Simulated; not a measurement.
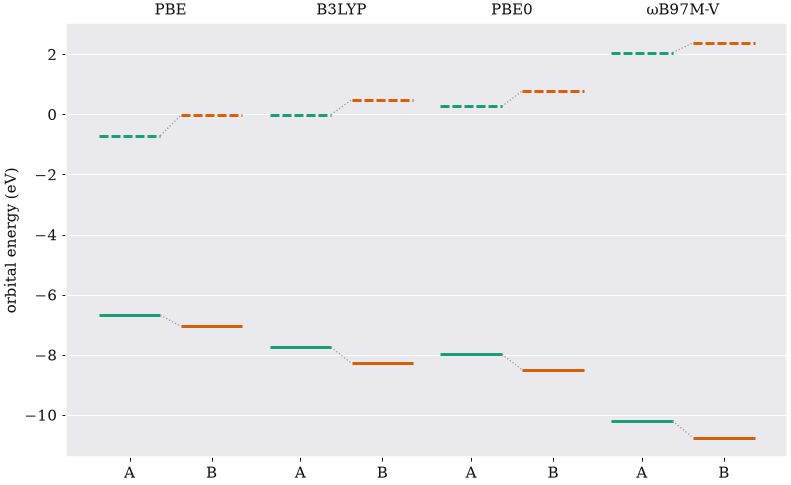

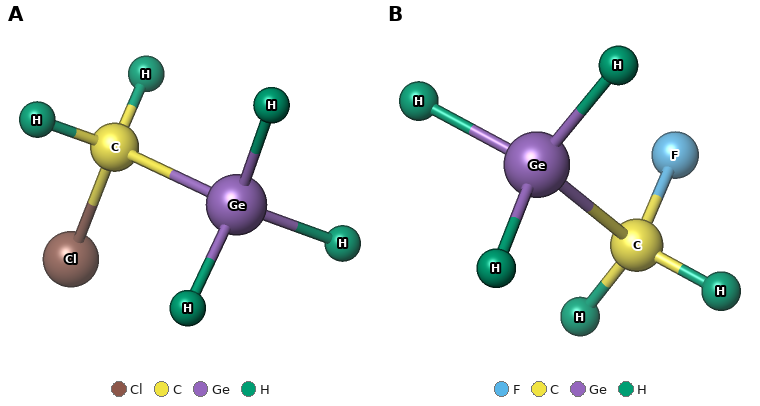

One change: A, CH₅ClGe (SMILES Cl[CH2][GeH3]), becomes B, CH₅FGe (SMILES F[CH2][GeH3]). Cl on C is replaced by F. HOMO (solid) and LUMO (dashed) computed in def2-TZVPP at PBE0-D4/def2-TZVP geometries, both minima by their frequencies, gas phase. Empty levels above zero depend strongly on the basis.

What does the change do to HOMO and LUMO?

PBE: the HOMO falls by 0.37 eV, the LUMO rises by 0.68 eV, and the separation goes from 5.97 to 7.02 eV. B3LYP: the HOMO falls by 0.54 eV, the LUMO rises by 0.49 eV, and the separation goes from 7.74 to 8.77 eV. PBE0: the HOMO falls by 0.51 eV, the LUMO rises by 0.51 eV, and the separation goes from 8.25 to 9.28 eV. ωB97M-V: the HOMO falls by 0.56 eV, the LUMO rises by 0.32 eV, and the separation goes from 12.26 to 13.14 eV.

Do the functionals agree on the effect?

They agree on the direction for both levels; the HOMO shift lies between −0.56 and −0.37 eV and the LUMO shift between 0.32 and 0.68 eV, while the separations themselves differ by up to 6.3 eV between functionals.
